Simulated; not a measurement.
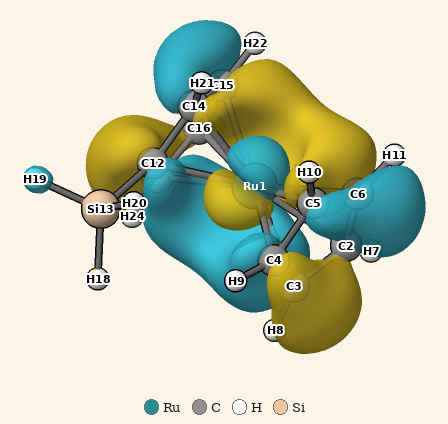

*C₁₀H₁₂RuSi (RuCp(C5H4SiH3)) (charge +1, doublet). The HOMO−1 (α) at ±0.06 Å⁻³ᐟ² (yellow and cyan are the two phases), seen at an oblique angle.*

Geometry: r2SCAN-D4/def2-SVP; core potentials replace the inner electrons of Ru.

Theory: UKS PBE0-D4/def2-TZVP.

The calculation's input:

```
crystal:
  periodic: [false, false, false]
  atoms:
    - {symbol: Ru, position_ang: [0.106874, 0.657252, 0.204253]}
    - {symbol: C, position_ang: [0.601463, 1.380360, 2.257712]}
    - {symbol: C, position_ang: [1.179848, 0.084095, 2.050181]}
    - {symbol: C, position_ang: [0.099027, -0.823613, 1.806418]}
    - {symbol: C, position_ang: [-1.132216, -0.077692, 1.841445]}
    - {symbol: C, position_ang: [-0.819057, 1.293516, 2.119012]}
    - {symbol: H, position_ang: [1.162905, 2.303214, 2.424159]}
    - {symbol: H, position_ang: [2.237635, -0.172345, 2.109050]}
    - {symbol: H, position_ang: [0.194839, -1.896776, 1.635529]}
    - {symbol: H, position_ang: [-2.133332, -0.485758, 1.695545]}
    - {symbol: H, position_ang: [-1.532364, 2.110093, 2.230417]}
    - {symbol: C, position_ang: [0.031921, -0.683210, -1.514238]}
    - {symbol: Si, position_ang: [0.176182, -2.570058, -1.434078]}
    - {symbol: C, position_ang: [-1.182821, 0.107186, -1.453712]}
    - {symbol: C, position_ang: [-0.854648, 1.492849, -1.613791]}
    - {symbol: C, position_ang: [0.562074, 1.568363, -1.787710]}
    - {symbol: C, position_ang: [1.117255, 0.249965, -1.707250]}
    - {symbol: H, position_ang: [1.487345, -2.893856, -0.808079]}
    - {symbol: H, position_ang: [0.088384, -3.105941, -2.818411]}
    - {symbol: H, position_ang: [-0.953505, -3.064617, -0.597637]}
    - {symbol: H, position_ang: [-2.191407, -0.286298, -1.312913]}
    - {symbol: H, position_ang: [-1.555645, 2.327666, -1.627041]}
    - {symbol: H, position_ang: [1.137015, 2.492873, -1.887183]}
    - {symbol: H, position_ang: [2.172222, -0.007247, -1.811678]}
basis:
  gaussian: {orbitals: def2-TZVP, fitting: {mean_field: def2-universal-jkfit}, initial_orbitals: start.molden}
total_charge: 1
magnetization: {spin_polarized: true, initial_magnetization: 1}
hamiltonian: {xc: pbe0, dispersion: d4}
scf: {omitted_lower_state_checks: [starts]}
output: {orbitals: {seedname: orbitals}}
```

Command:

```sh
dft run in.yaml --threads 2 --pin off --events-out ev --progress --plain --max-ram 32768MiB --backend cuda --devices 0, --max-vram 18GiB
```

Where does this orbital lie, and at what energy?

Its weight (Hirshfeld) is mainly on Ru1 (about 30 %), C17 (about 10 %), C3 (about 10 %), C6 (about 10 %) and C15 (about 10 %). Its energy is −11.34 eV.

Time and hardware: the PBE0-D4/def2-TZVP single point behind this (24 atoms in its input) needed 9 s (wall time) on one NVIDIA H100 GPU, with 2 threads of AMD EPYC 7R13. The host and GPU were shared, and the program was a development build.
